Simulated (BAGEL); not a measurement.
**singlet CH4F2NSi+, step by step**

We compute the energy (singlet CH4F2NSi+, HF/def2-SVP), then the energy (doublet CH4F2NSi, NEVPT2(3,3)/def2-SVP), then a single-point energy (doublet CH4F2NSi, CASPT2(3,3)/def2-SVP) of CH4F2NSi. 

The results are computed with BAGEL 1.2.2.

## Step 1: The molecule

CH4F2NSi+: 9 atoms, total charge +1, spin state singlet. SMILES of the parent species: `[CH2][Si](N)(F)F`. The coordinates come from a PBE0-D4/def2-TZVP relaxation. This is one conformer, not always the lowest. That shape belongs to the parent species and isn't relaxed for this state.

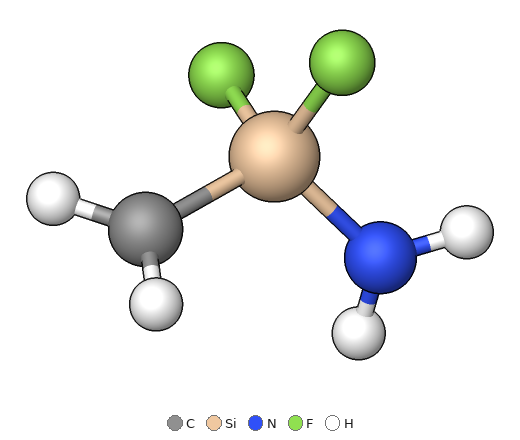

The structure, seen from a chosen angle (carbon grey, silicon light orange, nitrogen blue, fluorine green, hydrogen white).

## Step 2: A single-point energy at HF/def2-SVP (density fitting with svp-jkfit) (run 1)

File input.json:

```json
{ "bagel" : [

{
  "title" : "molecule",
  "basis" : "svp",
  "df_basis" : "svp-jkfit",
  "geometry" : [
    { "atom" : "C", "xyz" : [ -1.44201599,  2.19380007, -1.26101613 ] },
    { "atom" : "Si", "xyz" : [  0.96965249, -0.11827985, -0.42008801 ] },
    { "atom" : "N", "xyz" : [  0.07732381, -1.94092070,  2.04033541 ] },
    { "atom" : "F", "xyz" : [  1.63937143, -1.63535198, -2.93399067 ] },
    { "atom" : "F", "xyz" : [  3.57369509,  1.14330131,  0.39495087 ] },
    { "atom" : "H", "xyz" : [ -2.53408872,  3.20159101,  0.15060928 ] },
    { "atom" : "H", "xyz" : [ -1.84358279,  2.70251434, -3.20573329 ] },
    { "atom" : "H", "xyz" : [ -1.63196748, -2.76977158,  2.10307620 ] },
    { "atom" : "H", "xyz" : [  1.35969196, -2.86424088,  3.09952690 ] }
  ]
},
{ "title" : "hf", "charge" : 1 },
{ "title" : "print", "file" : "orbitals.molden", "orbitals" : true }

]}
```

Launch:

```bash
$ BAGEL_NUM_THREADS=1 BAGEL input.json > input.out
```

The log of the run:

```text
* using 1 threads per process

  ===============================================================
  ===============================================================

  *** Geometry ***

  { "atom" : "C", "xyz" : [     -1.442016,      2.193800,     -1.261016 ] },
  { "atom" : "Si", "xyz" : [      0.969652,     -0.118280,     -0.420088 ] },
  { "atom" : "N", "xyz" : [      0.077324,     -1.940921,      2.040335 ] },
[... 5 lines of this table left out ...]
  { "atom" : "H", "xyz" : [      1.359692,     -2.864241,      3.099527 ] },

  Number of auxiliary basis functions:      506

  Since a DF basis is specified, we compute 2- and 3-index integrals:
    o Being stored without compression. Storage requirement is 0.036 GB

  Number of basis functions:       94
  Number of electrons      :       49

    * METHOD: MOLECULE                             0.24

  *** RHF ***

  === Nuclear Repulsion ===
   250.6695972010

      * DIIS with orbital gradients will be used.

  === RHF iteration (svp) ===
      0       -581.59026443          0.02184204           0.09
      1       -581.81025591          0.01322052           0.09
      2       -581.91249406          0.00129270           0.09
[... 12 lines of this table left out ...]
     15       -581.91404978          0.00000001           0.09
    * SCF iteration converged.

    * Permanent dipole moment:
           (    2.972614,    -1.583851,     0.077699) a.u.

    * METHOD: HF                                   1.61

    * METHOD: PRINT                                0.01

  ===============================================================
```

Wall time 2 s (1 thread of Arm Neoverse V2, shared host); peak memory 0.15 GiB.

## Step 3: Doublet neutral CH4F2NSi: a single-point energy at NEVPT2(3,3)/def2-SVP (density fitting with svp-jkfit) (run 2)

File calc.json:

```json
{ "bagel": [

{
  "title": "molecule",
  "basis": "svp",
  "df_basis": "svp-jkfit",
  "geometry": [
    { "atom": "C", "xyz": [ -1.44201599,  2.19380007, -1.26101613 ] },
    { "atom": "Si", "xyz": [  0.96965249, -0.11827985, -0.42008801 ] },
    { "atom": "N", "xyz": [  0.07732381, -1.94092070,  2.04033541 ] },
    { "atom": "F", "xyz": [  1.63937143, -1.63535198, -2.93399067 ] },
    { "atom": "F", "xyz": [  3.57369509,  1.14330131,  0.39495087 ] },
    { "atom": "H", "xyz": [ -2.53408872,  3.20159101,  0.15060928 ] },
    { "atom": "H", "xyz": [ -1.84358279,  2.70251434, -3.20573329 ] },
    { "atom": "H", "xyz": [ -1.63196748, -2.76977158,  2.10307620 ] },
    { "atom": "H", "xyz": [  1.35969196, -2.86424088,  3.09952690 ] }
  ]
},
{ "title": "hf", "charge": 1 },
{
  "title": "casscf",
  "nstate": 1,
  "nact": 3,
  "nclosed": 23,
  "charge": 0,
  "nspin": 1,
  "active": [12, 25, 28],
  "maxiter": 200,
  "natocc": "true"
},
{
  "title": "nevpt2",
  "nstate": 1,
  "nact": 3,
  "nclosed": 23,
  "charge": 0,
  "nspin": 1,
  "active": [12, 25, 28],
  "maxiter": 200,
  "natocc": "true",
  "ncore": 9
},
{ "title": "print", "file": "orbitals.molden", "orbitals": "true" }

]}
```

Launch:

```bash
$ BAGEL_NUM_THREADS=1 BAGEL calc.json > calc.out
```

The log of the run:

```text
* using 1 threads per process

  ===============================================================
  ===============================================================

  *** Geometry ***

  { "atom" : "C", "xyz" : [     -1.442016,      2.193800,     -1.261016 ] },
  { "atom" : "Si", "xyz" : [      0.969652,     -0.118280,     -0.420088 ] },
  { "atom" : "N", "xyz" : [      0.077324,     -1.940921,      2.040335 ] },
[... 5 lines of this table left out ...]
  { "atom" : "H", "xyz" : [      1.359692,     -2.864241,      3.099527 ] },

[... 23 lines left out ...]
    * SCF iteration converged.
[... 1 line left out ...]
    * Permanent dipole moment:
[... 28 lines left out ...]
    * Second-order optimization converged. *
[... 13 lines left out ...]
     * ci vector, state   0, <S^2> = 0.7500
[... 3 lines left out ...]
    * METHOD: CASSCF                               7.95

    * freezing 9 orbitals

  === DF-NEVPT2 calculation ===

    * 3-index integral transformation done
    * assembly done

      NEVPT2 correlation energy:   -0.7247526519      0.27

          (+0)     -0.6149248684
          (+0)'    -0.0308167330
          (+1)     -0.0106810560
          (+1)'    -0.0000365456
          (+2)     -0.0002533090
          (-1)     -0.0595119074
          (-1)'    -0.0000594658
          (-2)     -0.0084687667

      NEVPT2 total energy:       -583.0066607235

    * METHOD: NEVPT2                               0.45

    * METHOD: PRINT                                0.01

  ===============================================================
```

It took 11 s on 1 thread of Arm Neoverse V2, shared host; peak memory 0.15 GiB.

## Step 4: Doublet neutral CH4F2NSi: the energy at CASPT2(3,3)/def2-SVP (density fitting with svp-jkfit) (run 3)

File job.json:

```json
{ "bagel": [

{
  "title": "molecule",
  "basis": "svp",
  "df_basis": "svp-jkfit",
  "geometry": [
    { "atom": "C", "xyz": [ -1.44201599,  2.19380007, -1.26101613 ] },
    { "atom": "Si", "xyz": [  0.96965249, -0.11827985, -0.42008801 ] },
    { "atom": "N", "xyz": [  0.07732381, -1.94092070,  2.04033541 ] },
    { "atom": "F", "xyz": [  1.63937143, -1.63535198, -2.93399067 ] },
    { "atom": "F", "xyz": [  3.57369509,  1.14330131,  0.39495087 ] },
    { "atom": "H", "xyz": [ -2.53408872,  3.20159101,  0.15060928 ] },
    { "atom": "H", "xyz": [ -1.84358279,  2.70251434, -3.20573329 ] },
    { "atom": "H", "xyz": [ -1.63196748, -2.76977158,  2.10307620 ] },
    { "atom": "H", "xyz": [  1.35969196, -2.86424088,  3.09952690 ] }
  ]
},
{ "title": "hf", "charge": 1 },
{ "title": "casscf", "nstate": 1, "nact": 3, "nclosed": 23, "nspin": 1, "active": [12, 25, 28], "maxiter": 200, "natocc": true },
{ "title": "print", "file": "orbitals.molden", "orbitals": true },
{ "title": "smith", "method": "caspt2", "ms": true, "xms": true, "sssr": true, "shift": 0.2, "shift_imag": true, "ncore": 9 }

]}
```

Launch:

```bash
$ BAGEL_NUM_THREADS=1 BAGEL job.json > job.out
```

The log of the run:

```text
* using 1 threads per process

  ===============================================================
  ===============================================================

  *** Geometry ***

  { "atom" : "C", "xyz" : [     -1.442016,      2.193800,     -1.261016 ] },
  { "atom" : "Si", "xyz" : [      0.969652,     -0.118280,     -0.420088 ] },
  { "atom" : "N", "xyz" : [      0.077324,     -1.940921,      2.040335 ] },
[... 5 lines of this table left out ...]
  { "atom" : "H", "xyz" : [      1.359692,     -2.864241,      3.099527 ] },

[... 25 lines left out ...]
    * Permanent dipole moment:
[... 42 lines left out ...]
     * ci vector, state   0, <S^2> = 0.7500
[... 21 lines left out ...]
       #      aibj      arbs      arbi      airj      risj      airs      arst      rist         Etot      error   time
[... 9 lines left out ...]
      ------------------------------------------------------------------------------------------------------------------

    * CASPT2 energy : state  0     -583.0127779018
        w/o shift correction       -583.0103594296
        reference weight              0.8395163598

    * METHOD: SMITH                                1.20

  ===============================================================
```

Run time: 11 s. Hardware: 1 thread of Arm Neoverse V2, shared host; peak memory 0.31 GiB.

## Step 5: What came out

```
                                     quantity          value
             run 1, HF/def2-SVP: total energy  -581.91405 Eh
              run 1, HF/def2-SVP: HOMO energy      -16.91 eV
              run 1, HF/def2-SVP: LUMO energy       -8.18 eV
            run 1, HF/def2-SVP: HOMO–LUMO gap        8.73 eV
doublet neutral CH4F2NSi, run 2: total energy  -583.00666 Eh
doublet neutral CH4F2NSi, run 3: total energy  -583.01278 Eh
```
